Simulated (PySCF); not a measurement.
# C₅H₈FNSi (SMILES N#C[C@]1(F)CCC[SiH2]1): what the fields show

```yaml
atoms:
  - { symbol: N, position_ang: [3.4169, 0.7086, 0.1825] }
  - { symbol: C, position_ang: [2.3809, 0.2356, 0.3010] }
  - { symbol: C, position_ang: [1.0518, -0.2791, 0.4466] }
  - { symbol: F, position_ang: [1.0742, -1.3769, 1.3161] }
  - { symbol: C, position_ang: [0.4522, -0.7173, -0.8924] }
  - { symbol: C, position_ang: [-1.0658, -0.7591, -0.7377] }
  - { symbol: C, position_ang: [-1.5251, 0.5758, -0.1391] }
  - { symbol: Si, position_ang: [-0.2142, 1.0169, 1.1717] }
  - { symbol: H, position_ang: [0.7341, 0.0146, -1.6531] }
  - { symbol: H, position_ang: [0.8529, -1.6909, -1.1823] }
  - { symbol: H, position_ang: [-1.5446, -0.9507, -1.6994] }
  - { symbol: H, position_ang: [-1.3286, -1.5742, -0.0605] }
  - { symbol: H, position_ang: [-1.5539, 1.3375, -0.9207] }
  - { symbol: H, position_ang: [-2.5351, 0.4944, 0.2578] }
  - { symbol: H, position_ang: [0.3194, 2.3719, 1.0620] }
  - { symbol: H, position_ang: [-0.5225, 0.6018, 2.5361] }
```

Geometry: GFN2-xTB.

All numbers below come from PySCF 2.14.0, PBE0/pcSseg-1, SCF density, gas phase, non-relativistic.

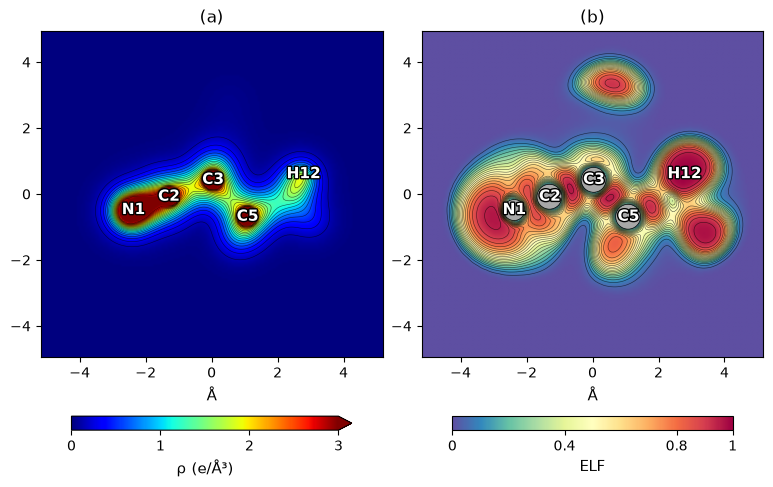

Figure 1. (a) electron density; (b) electron localisation function on the plane of atoms C2, C3 and C5. Grey discs cover the atomic cores in the ELF map.

What does the map show?

Atoms in the plane: N, C and H. C–N (1.14 Å): ρ is about 3.6 e/Å³ halfway; the ELF peaks at about 0.85 between the atoms: a multiple bond. C–C (1.43 Å): ρ at the midpoint is about 1.9 e/Å³; the ELF peaks at about 0.95 between the atoms, as expected for a covalent bond. C–C (1.53 Å): ρ at the midpoint is about 1.6 e/Å³; the ELF peaks at about 0.95 between the atoms: localised, covalent bonding. The ELF also peaks beside N1, away from the bonds: lone-pair regions.

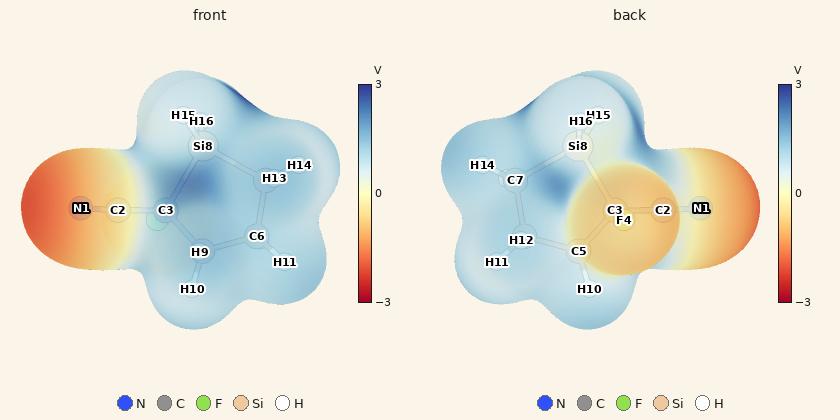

Figure 2. The molecular electrostatic potential painted on the density surface at 0.004 e/bohr³, seen from the front and from behind; the colour scale runs from red (negative) to blue (positive).

Which sites attract a positive test charge, and which a negative one?

A positive charge is drawn to the negative regions and a negative charge to the positive ones. The most negative region (about −2.0 V, or −46 kcal/mol for a unit charge) lies over N1, the most positive (about +2.5 V, or +58 kcal/mol for a unit charge) over Si8. N1 is a likely acceptor of a hydrogen bond.

Time and hardware: the PBE0/pcSseg-1 NMR shielding run behind this (16 atoms in its input) needed 1.9 min (wall time) on one thread of Intel Xeon at 2.5 GHz, with a peak memory of 0.83 GiB. The host was shared, so the time is rough.
